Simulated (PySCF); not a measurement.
# Run report: Er²⁺, atomic calculation

Er²⁺, configuration 1s2 2s2 2p6 3s2 3p6 3d10 4s2 4p6 4d10 4f11 5s2 5p6 5d1, multiplicity 5. Computed at this level: unrestricted r2SCANh, cc-pVDZ-X2C, spin-free X2C-1e, Gaussian nucleus (PySCF).

**Input file**
```python
from pyscf import gto, scf, dft, mp, cc
import basis_set_exchange as bse
mol = gto.M(atom="Er 0 0 0", charge=2, spin=4, symmetry="D2h",
            basis=gto.basis.parse(bse.get_basis("cc-pVDZ-X2C", elements=["Er"], fmt="nwchem")),
            nucmod="G")
mf = dft.UKS(mol, xc="HYB_MGGA_XC_R2SCANH").sfx2c1e()
mf.irrep_nelec = {'Ag': (10, 9), 'B1g': (2, 2), 'B2g': (2, 2), 'B3g': (2, 2), 'Au': (1, 1), 'B1u': (6, 6), 'B2u': (6, 5), 'B3u': (6, 4)}
mf.kernel()
```

The script is an equivalent of what the driver set up; the driver started from orbitals of its own, so the log can be shorter than this script's would be, and it computed the properties (radii, ⟨L²⟩, response) afterwards. It held the occupations shell by shell, which the script's counts by irreducible representation don't always enforce.

Hardware: 1 CPU thread, shared host.

**The program's output (extracts)**
```
damping factor = 0
level_shift factor = 0
DIIS = <class 'pyscf.scf.diis.CDIIS'>
diis_start_cycle = 1
diis_space = 10
diis_damp = 0
SCF conv_tol = 1e-09
SCF conv_tol_grad = None
number electrons alpha = 35  beta = 31
XC functionals = HYB_MGGA_XC_R2SCANH
    M. Bursch, H. Neugebauer, S. Ehlert, and S. Grimme.,  J. Chem. Phys. 156, 134105 (2022)
cycle= 1 E= -13085.179003189  delta_E= -0.00748  |g|= 0.286  |ddm|= 0.256
cycle= 2 E= -13085.1616017974  delta_E= 0.0174  |g|= 0.489  |ddm|= 0.288
cycle= 3 E= -13085.1876782088  delta_E= -0.0261  |g|= 0.0123  |ddm|= 0.188
cycle= 4 E= -13085.1879230225  delta_E= -0.000245  |g|= 0.0047  |ddm|= 0.104
cycle= 5 E= -13085.1883219427  delta_E= -0.000399  |g|= 0.00456  |ddm|= 0.197
cycle= 6 E= -13085.1888424137  delta_E= -0.00052  |g|= 0.00536  |ddm|= 0.423
cycle= 7 E= -13085.1879506371  delta_E= 0.000892  |g|= 0.00837  |ddm|=  0.6
cycle= 8 E= -13085.188866739  delta_E= -0.000916  |g|= 0.00154  |ddm|= 0.711
cycle= 9 E= -13085.1888687289  delta_E= -1.99e-06  |g|= 0.000585  |ddm|= 0.0143
cycle= 10 E= -13085.1888691971  delta_E= -4.68e-07  |g|= 6.84e-05  |ddm|= 0.016
cycle= 11 E= -13085.1888692296  delta_E= -3.25e-08  |g|= 4.38e-06  |ddm|= 0.00371
cycle= 12 E= -13085.1888692296  delta_E= -3.82e-11  |g|= 1.3e-06  |ddm|= 0.000125
converged SCF energy = -13085.1888692296  <S^2> = 6.0017779  2S+1 = 5.0007111
```

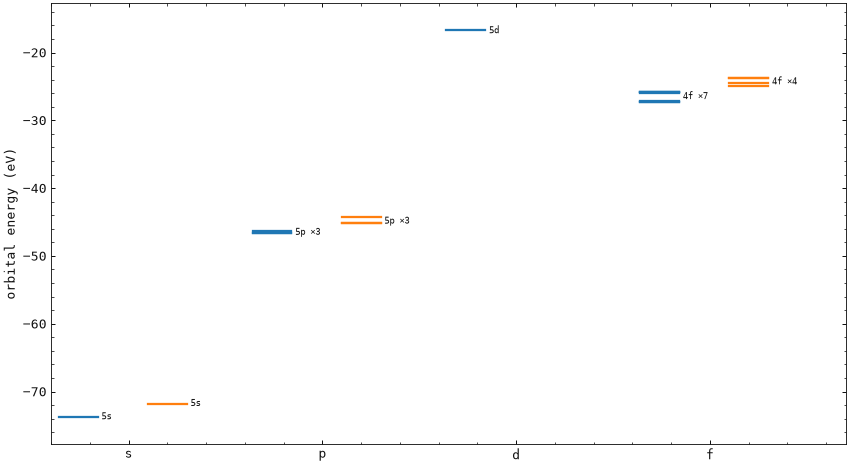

*Orbital energies of the mean field, from the top down to −73.7 eV, by angular momentum, α spin at the left of each column and β at the right; ×n counts the orbitals under one label. Empty levels that the record names by l alone aren't drawn.*

The highest filled orbital is 5d α at −16.7 eV, the lowest empty one f β at −18.0 eV.

**Key numbers**

```
      quantity                   value
       outcome               converged
  total energy     −13085.1889 hartree
          ⟨S²⟩                   6.002
          ⟨L²⟩                   39.23
SCF iterations                      12
      CPU time  16 s (integrals apart)
```

**Remarks**

This is not the ground configuration of the species. ⟨L²⟩ departs from that of the intended term, so the determinant mixes terms.
